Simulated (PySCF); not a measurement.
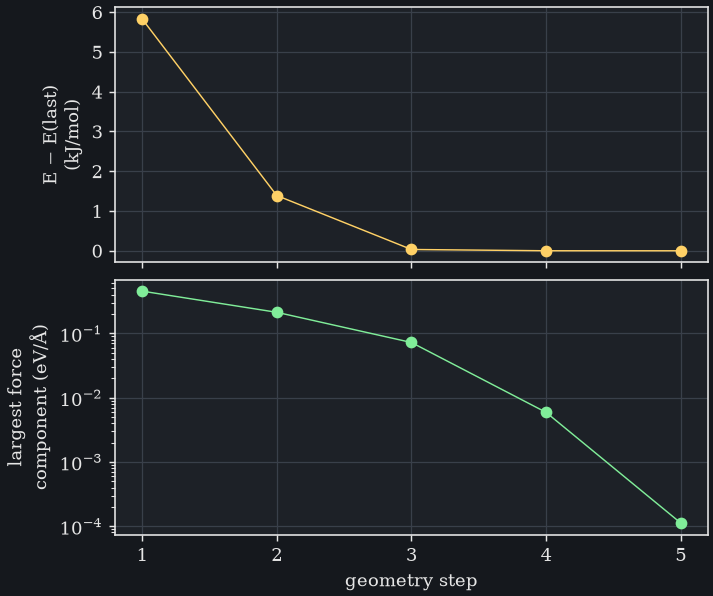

History of a geometry optimisation. The start has point group C2v, which is kept. A held symmetry can leave a saddle point.

System: RhS2 molecule (charge +1).
Method: RKS-based PBE0, Rh def2-TZVP with ECP28, S def2-TZVP; non-relativistic Hamiltonian with scalar-relativistic core potentials; density fitting (PySCF).

How did it end, and what did it gain?

The optimisation met its thresholds at geometry 5, counting the start as the first. The energy fell by about 5.8 kJ/mol from the first step to the last. The largest force component goes from about 0.45 eV/Å at the start to 1.1 × 10⁻⁴ eV/Å at the end.

Time and hardware: the PySCF run behind this (3 atoms in its input) took 10 s on 4 threads (processor not recorded).
